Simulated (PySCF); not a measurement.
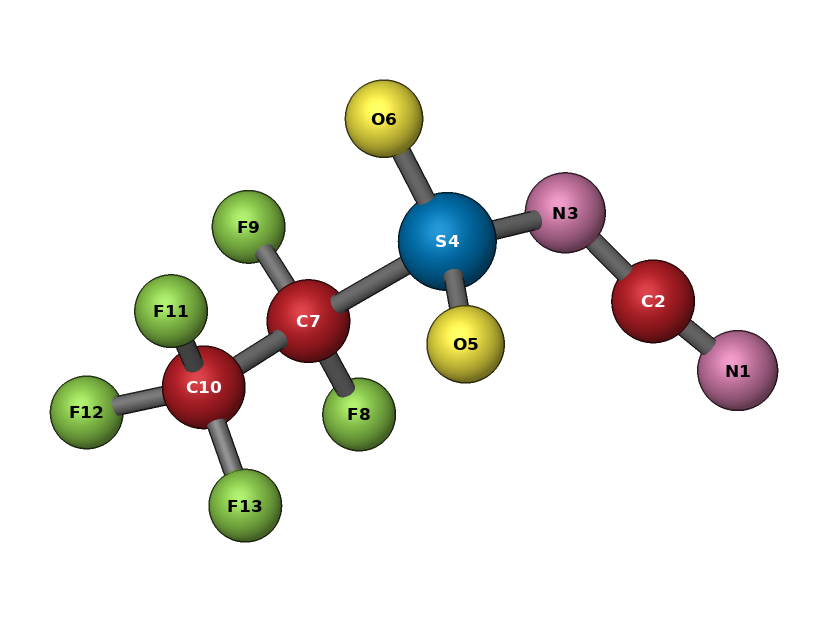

The species has charge −1 and is a spin singlet. The computed structure is the end point of a GFN2-xTB optimisation. No frequency run is at hand to confirm it as a minimum. Properties computed with GIAO PBE0/pcSseg-1 NMR shielding, non-relativistic, gas phase (PySCF 2.14.0). Principal shieldings σ11 ≤ σ22 ≤ σ33, span Ω = σ33 − σ11, skew κ = 3(σiso − σ22)/Ω.

Which C atom has the most anisotropic shielding?

Answer. C2, with a span of 333 ppm.

Give the shielding tensors of the C atoms.

```tsv
atom	σ11	σ22	σ33	σiso	Ω	κ
C2	−43.5	−37.3	289.8	69.6	333.3	0.96
C7	45.9	67.0	70.5	61.1	24.6	−0.72
C10	49.6	57.2	65.4	57.4	15.8	0.04
```

Shieldings and span in ppm.

The PBE0/pcSseg-1 NMR shielding run behind this (13 atoms in its input) needed 3.2 min of wall time on one thread (processor not recorded).
